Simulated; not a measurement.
# Ir/BeO/Ir: current against voltage, part 2 of 5

What current flows through Ir/BeO/Ir, and is the curve linear and symmetric? Both electrodes are Ir fcc(111); the barrier is BeO wurtzite(0001) (whole bilayers). In the first transport cell, after relaxation, the nearest pair of electrode and barrier is Ir–O at 2.16 Å, along the normal, at the lower face and Ir–Be at 2.50 Å, along the normal, at the upper one. All share a net of side 2.737 Å, which strains the lower electrode by +0.0 % and the barrier by +1.0 %, against typed lattice constants near PBE's. The first steps treat the bulk electrodes alone.

PBE DFT, plane waves, PAW files (the session's first sound run).

So far. Step 2 (Layer spacing of the electrode): Little changed from the start: no atom moved by 0.005 Å and no cell edge by 0.1 %.

### 3. Relaxation

System of this step: Ir/BeO/Ir. The cell holds 16 atoms: 8 Ir, 4 O and 4 Be. Its edges and angles: a = 2.737 Å, b = 2.737 Å, c = 41.036 Å, α = 90.0°, β = 90.0°, γ = 120.0°. Vacuum lies along c.

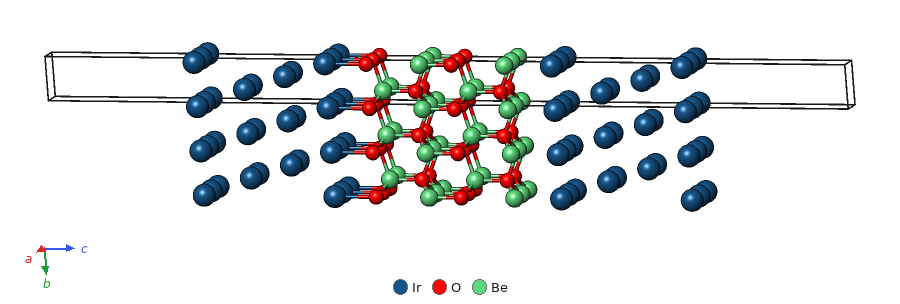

The cell of this step (iridium blue, oxygen red, beryllium green). Bonds to atoms that aren't drawn are left out. 2×3×1 cells are drawn. Some periodic images of atoms are drawn too.

Tunnelling depends exponentially on distance, so the interfaces are relaxed first. A short slab in vacuum serves: only the barrier and the layers next to it are taken over, and later cells can add or drop layers in the barrier's middle. The dipole correction removes the field that unlike faces would set up across the vacuum.

input.yaml

```yaml
crystal:
  lattice:
    - [2.737, 0.0, 0.0]
    - [-1.3685, 2.3703115302, 0.0]
    - [0.0, 0.0, 41.0357657886]
  atoms:
    - { symbol: Ir, position: [0.0, 0.0, 0.1949518876] }
    - { symbol: Ir, position: [0.33333333, 0.66666667, 0.2493937039] }
    - { symbol: Ir, position: [0.66666667, 0.33333333, 0.3038355202] }
    - { symbol: Ir, position: [0.0, 0.0, 0.3582773364] }
    - { symbol: O, position: [0.0, 0.0, 0.4099395866] }
    - { symbol: Be, position: [0.33333333, 0.66666667, 0.423036103] }
    - { symbol: O, position: [0.33333333, 0.66666667, 0.4631774582] }
    - { symbol: Be, position: [0.0, 0.0, 0.4762739745] }
    - { symbol: O, position: [0.0, 0.0, 0.5164153297] }
    - { symbol: Be, position: [0.33333333, 0.66666667, 0.5295118461] }
    - { symbol: O, position: [0.33333333, 0.66666667, 0.5696532012] }
    - { symbol: Be, position: [0.0, 0.0, 0.5827497176] }
    - { symbol: Ir, position: [0.0, 0.0, 0.6417226636] }
    - { symbol: Ir, position: [0.33333333, 0.66666667, 0.6961644798] }
    - { symbol: Ir, position: [0.66666667, 0.33333333, 0.7506062961] }
    - { symbol: Ir, position: [0.0, 0.0, 0.8050481124] }
kpoints:
  mp_grid: { grid: [12, 12, 1] }
scf:
  occupations: { method: fermi_dirac, width: 0.1 }
  max_iter: 150
hamiltonian:
  xc: pbe
efield:
  axis: 3
  dipole_correction: true
relax:
  f_tol: 0.04
  max_steps: 60
output:
  forces: true
```

The run is started by

```sh
dft run input.yaml --threads 4 --pin off --max-ram 16384MiB --backend cpu --events-out ev --progress --plain --runs-dir out
```

Numbers of over 12 decimals in the logs are rounded to 6 here.

The log of the run:

```text
[...]
Crystal: 16 atoms, lattice volume = 266.221 Å³
Basis set: ecut = 420 eV, 5243 PW (Γ), exchange–correlation on 40×40×576 points (8 copies of the dense FFT grid, shifted against one another)
Bands: 101, of which v1, the nominal top of the filled ones, is band 84 counted from 1 (83 counted from 0)
Symmetry: 6 space group operations
[...]
k-points: 19 of 144 (time reversal used)
[...]
SCF iter   1: F=—  HF=-98133.853981 eV  |F-HF|=—  |Δ(HF+E_count)|=         —  Δρ=6.05e-2  dr2=1.05e3  ethr=1.77e-3  p=-0.058 e·Å  D=-3.95e-2 V/Å  ΔV_dip=1.62 eV  dr2_dipole=1.36e3  V_vac-E_F(+/−)=6.33/4.70 eV  ⟨swp⟩=7.6  Hψ=8595  notcnv=0  defer=33
efield: sawtooth ramp at fractional position 0.9500 (placed from the atoms, in the widest stretch of the axis that holds none; the zero of the levels goes with the place), width 0.1000; the density the first Hamiltonian is built on has a dipole p = -0.058 e·Å; the dipole correction subtracts the counter field D = -3.95e-2 V/Å, which shifts the + side's vacuum level by +1.62 eV against the − side's; the planar-averaged density in the ramp window peaks in size at 9.8e-5 e/Å³
[...]
SCF iter   2: F=—  HF=-98131.403633 eV  |F-HF|=—  |Δ(HF+E_count)|=    2.45e0  Δρ=1.31e-2  dr2=3.83e0  ethr=1.77e-3  p=0.007 e·Å  D=4.42e-3 V/Å  ΔV_dip=-0.18 eV  dr2_dipole=1.65e0  V_vac-E_F(+/−)=5.34/5.52 eV  ⟨swp⟩=2.4  Hψ=2645  notcnv=0  defer=56
[...]
SCF iter   7: F=-98131.353505 eV  HF=-98131.353520 eV  |F-HF|=1.54e-5  |Δ(HF+E_count)|=   6.13e-7  Δρ=3.80e-5  dr2=2.05e-5  ethr=2.38e-8  p=0.001 e·Å  D=9.76e-4 V/Å  ΔV_dip=-0.04 eV  dr2_dipole=5.27e-7  V_vac-E_F(+/−)=5.51/5.55 eV  ⟨swp⟩=3.2  Hψ=7787  notcnv=0
SCF 1 converged in 7 iterations: F = -98131.353505 eV  dr2 = 2.05e-5
[...]
relax step   1: F+E_penalty+E_count = -98131.35350458 eV  Δ(F+E_penalty+E_count) = +0.000e0 eV  max|allowed force component| = 8.311e-1 eV/Å  Δτ_max = 0.0000 Å  (7 SCF iters, dr2 threshold 4.00e-5 eV, accepted)
[...]
SCF iter   1: F=—  HF=-98131.372342 eV  |F-HF|=—  |Δ(HF+E_count)|=         —  Δρ=1.11e-2  dr2=1.14e0  ethr=6.87e-4  p=0.001 e·Å  D=9.76e-4 V/Å  ΔV_dip=-0.04 eV  dr2_dipole=1.94e-1  V_vac-E_F(+/−)=5.43/5.47 eV  ⟨swp⟩=1.6  Hψ=7447  notcnv=0  defer=42
efield: sawtooth ramp at fractional position 0.9500 (handed on by an earlier solve), width 0.1000; the density the first Hamiltonian is built on has a dipole p = 0.001 e·Å; the dipole correction subtracts the counter field D = 9.76e-4 V/Å, which shifts the + side's vacuum level by -0.04 eV against the − side's; the planar-averaged density in the ramp window peaks in size at 4.7e-6 e/Å³
[...]
SCF iter   2: F=—  HF=-98131.360476 eV  |F-HF|=—  |Δ(HF+E_count)|=   1.19e-2  Δρ=4.64e-3  dr2=1.67e-1  ethr=6.82e-4  p=0.002 e·Å  D=1.38e-3 V/Å  ΔV_dip=-0.06 eV  dr2_dipole=2.53e-2  V_vac-E_F(+/−)=5.37/5.43 eV  ⟨swp⟩=2.2  Hψ=2999  notcnv=0  defer=42
[...]
SCF iter   7: F=-98131.323576 eV  HF=-98131.323585 eV  |F-HF|=8.04e-6  |Δ(HF+E_count)|=   8.93e-7  Δρ=3.11e-5  dr2=9.04e-6  ethr=2.57e-8  p=0.002 e·Å  D=1.46e-3 V/Å  ΔV_dip=-0.06 eV  dr2_dipole=1.43e-6  V_vac-E_F(+/−)=5.45/5.51 eV  ⟨swp⟩=5.0  Hψ=6939  notcnv=0
SCF 2 converged in 7 iterations: F = -98131.323576 eV  dr2 = 9.04e-6
relax step   2: F+E_penalty+E_count = -98131.32357646 eV  Δ(F+E_penalty+E_count) = +2.993e-2 eV  max|allowed force component| = 9.482e-1 eV/Å  Δτ_max = 0.1930 Å  (7 SCF iters, dr2 threshold 4.32e-5 eV, rejected (line search))
SCF iter   1: F=—  HF=-98131.439916 eV  |F-HF|=—  |Δ(HF+E_count)|=         —  Δρ=6.56e-3  dr2=4.46e-1  ethr=2.01e-3  p=0.002 e·Å  D=1.46e-3 V/Å  ΔV_dip=-0.06 eV  dr2_dipole=2.01e-2  V_vac-E_F(+/−)=5.49/5.55 eV  ⟨swp⟩=4.4  Hψ=4212  notcnv=0  defer=51
[...]
SCF iter   9: F=-98131.421004 eV  HF=-98131.421004 eV  |F-HF|=5.08e-8  |Δ(HF+E_count)|=   1.00e-7  Δρ=2.50e-6  dr2=6.13e-8  ethr=5.95e-11  p=0.002 e·Å  D=1.12e-3 V/Å  ΔV_dip=-0.05 eV  dr2_dipole=2.99e-8  V_vac-E_F(+/−)=5.49/5.53 eV  ⟨swp⟩=5.0  Hψ=6786  notcnv=0
SCF 3 converged in 9 iterations: F = -98131.421004 eV  dr2 = 6.13e-8
relax step   3: F+E_penalty+E_count = -98131.42100411 eV  Δ(F+E_penalty+E_count) = -6.750e-2 eV  max|allowed force component| = 2.789e-1 eV/Å  Δτ_max = 0.0877 Å  (9 SCF iters, accepted)
[...]
relax step   4: F+E_penalty+E_count = -98131.42735591 eV  Δ(F+E_penalty+E_count) = -6.352e-3 eV  max|allowed force component| = 2.587e-1 eV/Å  Δτ_max = 0.0258 Å  (6 SCF iters, dr2 threshold 4.86e-6 eV, accepted)
[...]
relax step   5: F+E_penalty+E_count = -98131.42832414 eV  Δ(F+E_penalty+E_count) = -9.682e-4 eV  max|allowed force component| = 2.374e-1 eV/Å  Δτ_max = 0.0210 Å  (6 SCF iters, dr2 threshold 7.54e-6 eV, accepted)
[...]
relax step   6: F+E_penalty+E_count = -98131.43084258 eV  Δ(F+E_penalty+E_count) = -2.518e-3 eV  max|allowed force component| = 5.262e-3 eV/Å  Δτ_max = 0.0135 Å  (5 SCF iters, dr2 threshold 4.75e-5 eV, accepted)
[...]
SCF iter   4: F=-98131.430848 eV  HF=-98131.430848 eV  |F-HF|=5.62e-9  |Δ(HF+E_count)|=   2.77e-8  Δρ=2.71e-6  dr2=4.60e-8  ethr=5.95e-11  p=0.002 e·Å  D=1.04e-3 V/Å  ΔV_dip=-0.04 eV  dr2_dipole=5.75e-10  V_vac-E_F(+/−)=5.49/5.53 eV  ⟨swp⟩=3.8  Hψ=7835  notcnv=0
SCF 7 converged in 4 iterations: F = -98131.430848 eV  dr2 = 4.60e-8
relax step   7: F+E_penalty+E_count = -98131.43084776 eV  Δ(F+E_penalty+E_count) = -5.180e-6 eV  max|allowed force component| = 5.523e-3 eV/Å  Δτ_max = 0.0000 Å  (4 SCF iters, accepted)
SCF converged after 4 iterations
Free energy (F): -98131.430848 eV
[...]
Internal energy: -98131.138347 eV  (E = F + TS)
E sigma→0 (E₀):  -98131.284598 eV
Entropy (-TS):   -0.292500 eV (-18.281 meV/atom)
Fermi energy:    10.756979 eV
Dipole field:    D = 0.001069 V/Å  (p = 0.001573 e·Å, saw-weighted, corrected)
Work function:   Φ+ = 5.4893 eV   Φ− = 5.5332 eV
Levels:          The Fermi level and band energies are counted from a zero that moves with the ramp; work functions are not
[...]
--- Forces (eV/Å), atoms counted from 1 ---
  atom   1  Ir     0.00000000    -0.00000000    -0.00144290
  atom   2  Ir     0.00000000    -0.00000000     0.00267805
  atom   3  Ir     0.00000000    -0.00000000    -0.00054722
  atom   4  Ir     0.00000000     0.00000000    -0.00381036
  atom   5  O      0.00000000    -0.00000000     0.00095056
  atom   6  Be     0.00000000    -0.00000000    -0.00086506
  atom   7  O     -0.00000000     0.00000000     0.00552650
  atom   8  Be     0.00000000     0.00000000    -0.00247870
  atom   9  O      0.00000000    -0.00000000    -0.00361082
  atom  10  Be     0.00000000    -0.00000000     0.00176150
  atom  11  O      0.00000000     0.00000000    -0.00193014
  atom  12  Be     0.00000000     0.00000000     0.00342083
  atom  13  Ir    -0.00000000    -0.00000000     0.00183436
  atom  14  Ir     0.00000000    -0.00000000     0.00001347
  atom  15  Ir     0.00000000     0.00000000    -0.00070786
  atom  16  Ir    -0.00000000     0.00000000    -0.00073211
  max |Σ_I F_I| component: 6.01e-5 eV/Å
--- Relaxed structure (7 steps of the walk, 6 accepted, 0 SCFs on fresh bases) ---
  F+E_penalty+E_count = -98131.43084776 eV   max|allowed force component| = 5.523e-3 eV/Å
  atoms:
    - { symbol: Ir, position: [2.7755575719026496e-17, -6.013708053499516e-17, 0.196470] }
    - { symbol: Ir, position: [0.333333, 0.666667, 0.249871] }
    - { symbol: Ir, position: [0.666667, 0.333333, 0.304262] }
    - { symbol: Ir, position: [2.7755575719026496e-17, -6.013708053499516e-17, 0.357255] }
    - { symbol: O, position: [2.7755575719026496e-17, -6.013708053499516e-17, 0.409957] }
    - { symbol: Be, position: [0.333333, 0.666667, 0.421550] }
    - { symbol: O, position: [0.333333, 0.666667, 0.462590] }
    - { symbol: Be, position: [2.7755575719026496e-17, -6.013708053499516e-17, 0.475286] }
    - { symbol: O, position: [2.7755575719026496e-17, -6.013708053499516e-17, 0.516073] }
    - { symbol: Be, position: [0.333333, 0.666667, 0.528750] }
    - { symbol: O, position: [0.333333, 0.666667, 0.569651] }
    - { symbol: Be, position: [2.7755575719026496e-17, -6.013708053499516e-17, 0.582283] }
    - { symbol: Ir, position: [2.7755575719026496e-17, -6.013708053499516e-17, 0.643244] }
    - { symbol: Ir, position: [0.333333, 0.666667, 0.697282] }
    - { symbol: Ir, position: [0.666667, 0.333333, 0.751509] }
    - { symbol: Ir, position: [2.7755575719026496e-17, -6.013708053499516e-17, 0.804723] }
```

Wall time 81 s (4 threads of Arm Neoverse V1, shared host); peak memory 1 GiB.

This run has no spin polarisation, although Ir can carry a moment.

Relaxation path:

| step | energy less that of the first step (eV) | largest force component (eV/Å) |
| --- | --- | --- |
| 1 | 0.0000 | 0.8311 |
| 2 | 0.0299 | 0.9482 |
| 3 | -0.0675 | 0.2789 |
| 4 | -0.0739 | 0.2587 |
| 5 | -0.0748 | 0.2374 |
| 6 | -0.0773 | 0.0053 |
| 7 | -0.0773 | 0.0055 |

Relaxation step 2 was tried and not accepted.

Forces are held to the 6 operations that the run works with; a distortion that breaks them can't arise in this run.

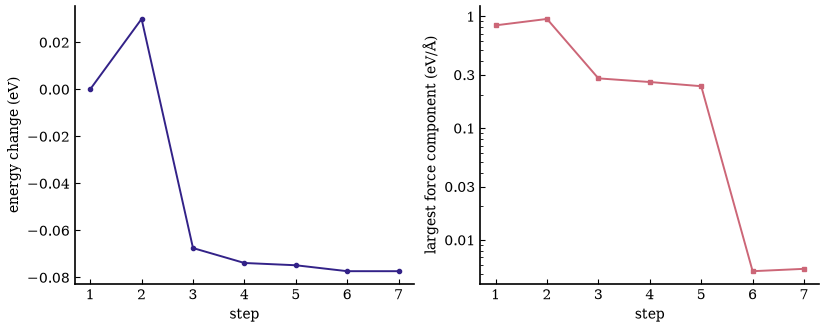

Energy and largest force along the relaxation.

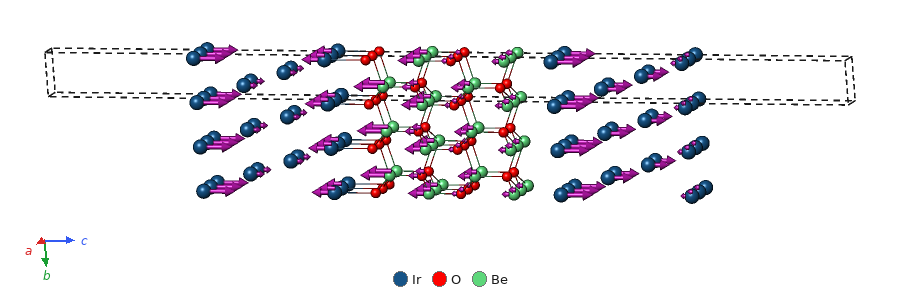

Displacements in the relaxation, exaggerated; the longest in the cell stands for 0.06 Å. Bonds to atoms that aren't drawn are left out. 2×3×1 cells are drawn. Some periodic images of atoms are drawn too.

The atoms that moved most (Å):

| atom | dx | dy | dz | length |
| --- | --- | --- | --- | --- |
| Ir13 | 0.000 | 0.000 | 0.062 | 0.062 |
| Ir1 | 0.000 | 0.000 | 0.062 | 0.062 |
| Be6 | 0.000 | 0.000 | -0.061 | 0.061 |
| Ir14 | 0.000 | 0.000 | 0.046 | 0.046 |
| Ir4 | 0.000 | 0.000 | -0.042 | 0.042 |
| Be8 | 0.000 | 0.000 | -0.041 | 0.041 |
| Ir15 | 0.000 | 0.000 | 0.037 | 0.037 |
| Be10 | 0.000 | 0.000 | -0.031 | 0.031 |

Numbers from this step:

| Property | Result |
| --- | --- |
| free energy | -98131.4308 eV |
| Fermi energy | 10.76 eV |
| work function, upper face | 5.489 eV |
| work function, lower face | 5.533 eV |
| dipole moment | 0.001573 e·Å |
| dipole field | 0.001069 V/Å |

The largest force component on a free atom ends at 0.0055 eV/Å. The work functions of the outer faces are 5.53 and 5.49 eV.

(Part 2 of 5 ends here.)

[Logs are printed without paths, hosts, clocks, repeated set-up lines and the standing remarks that a program may print on its own settings, such as how far it seeks lower states.]

[Hosts, paths, dates, database ids (printed as entryN), source tags and the programs' standing remarks are cut or masked in the printed files.]
